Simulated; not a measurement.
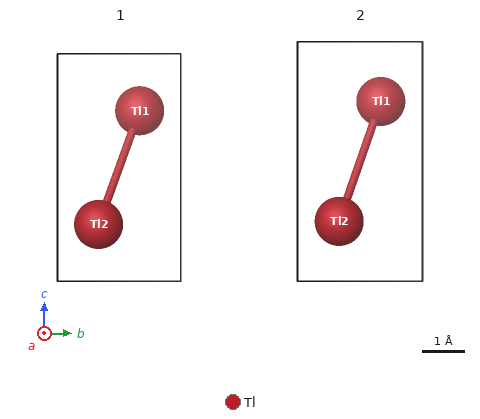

Two geometries of a crystal of Tl (built on the hcp type) (coarse preliminary run), drawn at one scale. One is the start of a relaxation, the other its converged end. A ball-and-stick model of the cell of the calculation, seen along the a axis.

Level of theory: DFT PBE, scalar-relativistic, plane waves, PAW. (plane-wave cutoff 600 eV; k-point mesh 6 × 6 × 4; occupations gaussian; smearing width 0.05 eV; no spin polarisation; cell and atoms relaxed; force threshold 0.03 eV/Å; at most 60 steps)

**Which one is relaxed?**

Structure 2 is the relaxed one. The energy falls by 28.9 meV per atom in 2 accepted moves (3 points after the start). All forces vanish by symmetry, so only the cell relaxes. Pressure: 2.98 GPa at the start and 0.07 GPa at the end. The SCF was repeated once at an unchanged geometry on a basis and grid sized afresh for the cell, which shifted the energy by less than 0.05 meV per atom at most. The atoms keep their places relative to the cell (all moves are under 0.005 Å). The drawn cell changes as follows: a = b 3.460 → 3.508 Å (+1.4 %), c 5.533 → 5.832 Å (+5.4 %); the volume changes by +8.4 %. Among the contacts that change: Tl1–Tl2 3.412 → 3.551 Å, Tl1–Tl1 3.460 → 3.508 Å. The space group stays P6_3/mmc (No. 194).

Cost: a run of the PBE cell relaxation behind this (2 atoms in its input) took 2.8 s of wall time on 4 threads (processor not recorded). The program was a development build.
